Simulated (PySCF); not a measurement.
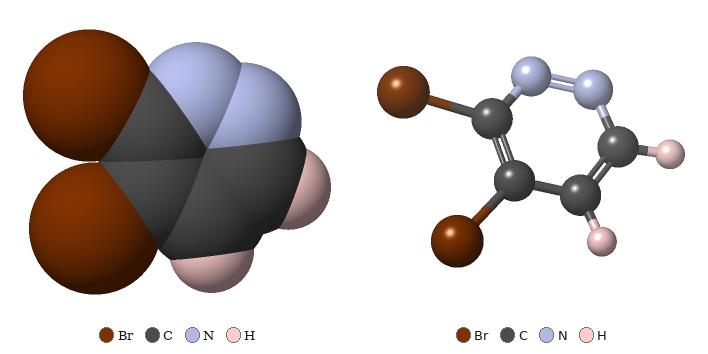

Two views of one molecule.

The geometry was computed by an optimisation with GFN2-xTB. No frequency run is at hand to confirm it as a minimum.

Describe the molecule.

Formula C₄H₂Br₂N₂. As SMILES it reads `Brc1ccnnc1Br`. Independent rings (smallest set): 1 of 6 members, 1 of them aromatic. Among its groups: C–Br bond. The point group is Cs. All atoms lie on one plane. Coordination: 4 C trigonal planar; 2 N bent.

More results for the same structure follow; atom numbers are the same in all pictures, views and colours differ.

### Shape

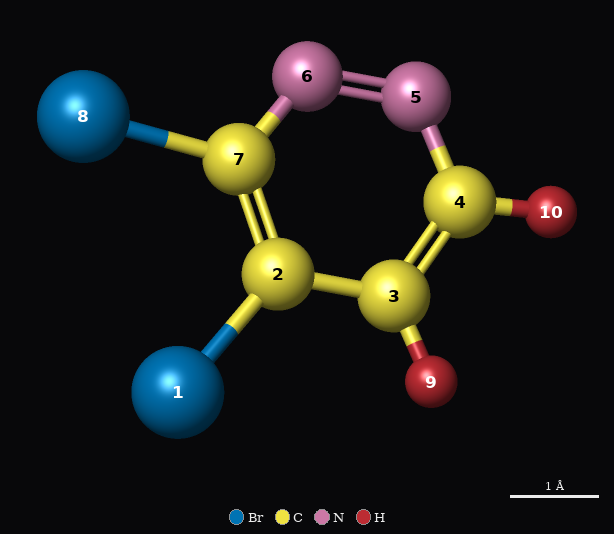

Numbered structure. No frequency run is at hand to confirm it as a minimum.

Which atoms are bonded, and how long are the bonds?

```csv
bond,length (Å),order
Br1–C2,1.890,single
C2–C3,1.381,aromatic
C2–C7,1.404,aromatic
C3–C4,1.396,aromatic
C3–H9,1.079,single
C4–N5,1.317,aromatic
C4–H10,1.080,single
N5–N6,1.294,aromatic
N6–C7,1.312,aromatic
C7–Br8,1.882,single
```

### Dipole moment

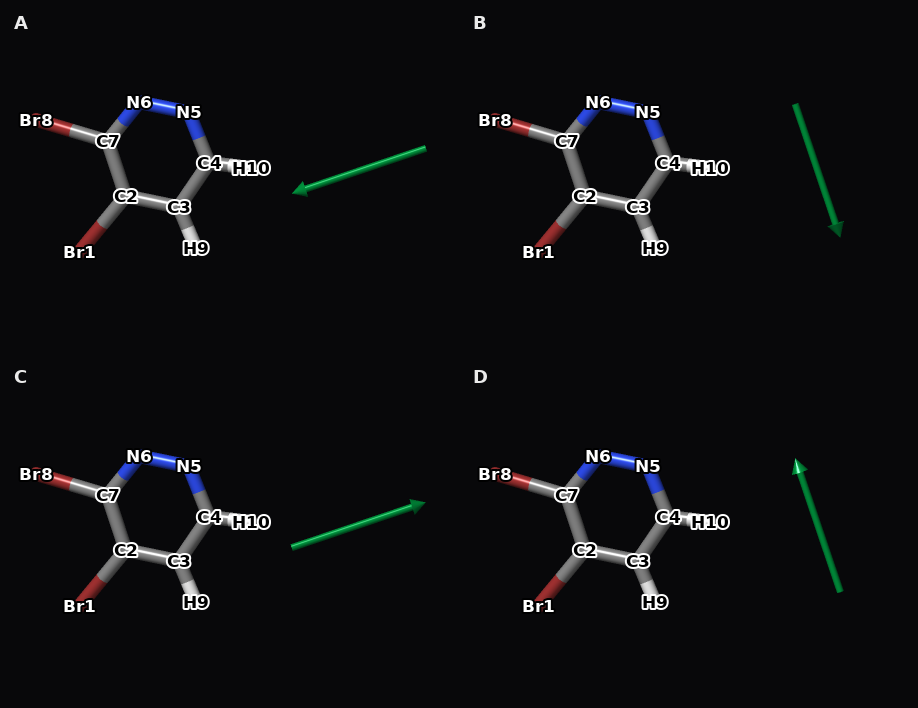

The same molecule four times, each with an arrow. No frequency run is at hand to confirm it as a minimum. Level of theory: PBE0/def2-SVPD, gas phase (PySCF 2.14.0).

**Which arrow points along the dipole moment, from the negative to the positive end?**

B. The dipole moment is 3.54 D; it points from the side of Br8 to the side of H9 (the outermost atoms at the two ends).

### Excitation

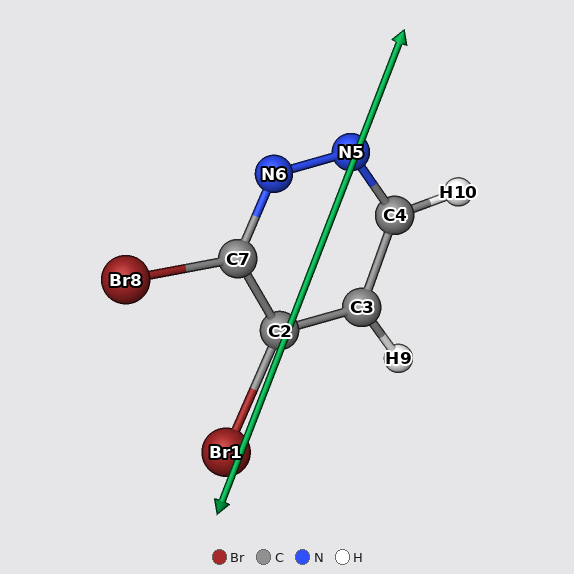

The double arrow shows the direction of the transition dipole to excited singlet state 5 (its length means nothing). No frequency run is at hand to confirm it as a minimum. Properties computed with TDDFT PBE0/def2-SVPD, vertical, gas phase, core orbitals frozen in the response (PySCF 2.14.0).

**How is the transition polarised?**

In the molecular plane, nearly parallel to the C3–C4 bond.

**Where does the transition lie, and how strong is it?**

5.15 eV (241 nm), oscillator strength 0.033, mainly HOMO → LUMO+2 (weight 0.72); transition dipole 1.31 D.

### Polarisability

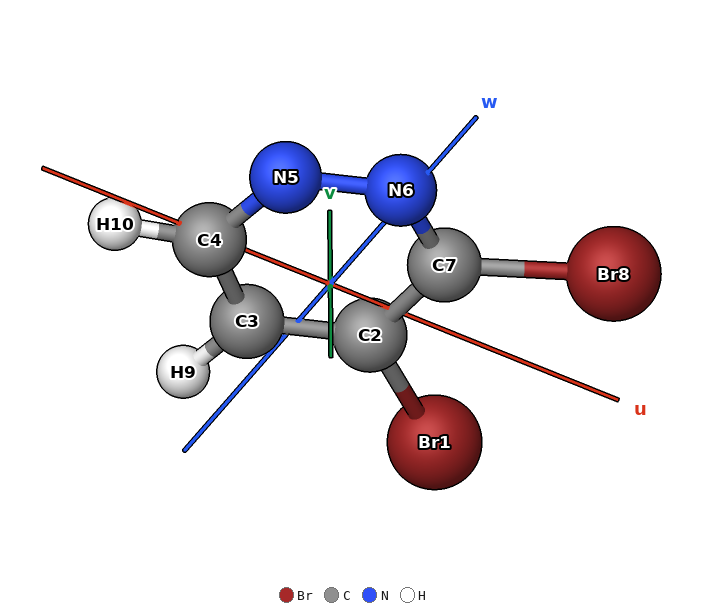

The lines u, v and w are the principal axes of the static dipole polarisability. No frequency run is at hand to confirm it as a minimum. Computed with PBE0/def2-SVPD (PySCF 2.14.0).

**Along which axis is the molecule most polarisable, and along which least?**

Most along u (in the molecular plane, at 38° to the long direction Br1···N5), least along v (normal to the molecular plane).

**Give the three principal values.**

u 130.9, v 62.2, w 111.0 bohr³; mean 101.4, anisotropy 61.2 bohr³.

The geometry is semi-empirical. Around Br such bond lengths and angles can be off by a tenth of an ångström or more and by several degrees, and values that hang on the shape move with them.

Cost: the TDDFT PBE0/def2-SVPD run behind this (10 atoms in its input) needed 85 s on one thread (processor not recorded).
